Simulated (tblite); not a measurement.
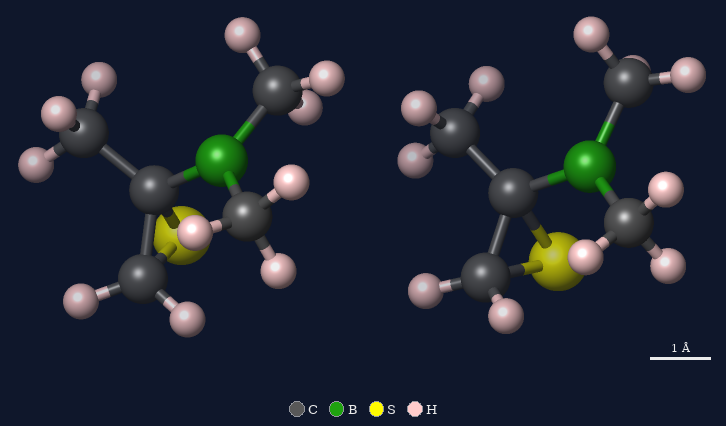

Two geometries of C5H11BS, drawn at one scale. One is the start of a relaxation, the other its converged end. Style: ball-and-stick. Shown at a tilt.

Level of theory: GFN2-xTB geometry optimisation, gas phase (tblite 0.8.0). 

### Which geometry has the lower energy?

The right one is the relaxed one. An H atom moves most after the best rigid fit: 0.95 Å. Largest moves by element: H 0.95 Å, S 0.70 Å, C 0.43 Å, B 0.13 Å. Near-neighbour distances that change, for instance: C–H 1.132 → 1.087 Å, C–S 1.816 → 1.855 Å, C–H 1.113 → 1.081 Å, C–S 1.817 → 1.802 Å. Among the angles between lasting bonds that change: B–C–S 119.7° → 100.7°, B–C–C 114.5° → 122.0°, B–C–C 115.0° → 120.0°. The energy falls by 0.519 eV in 118 geometry steps. The run took 1.2 s on 1 thread of Arm Neoverse N1, on a shared host.
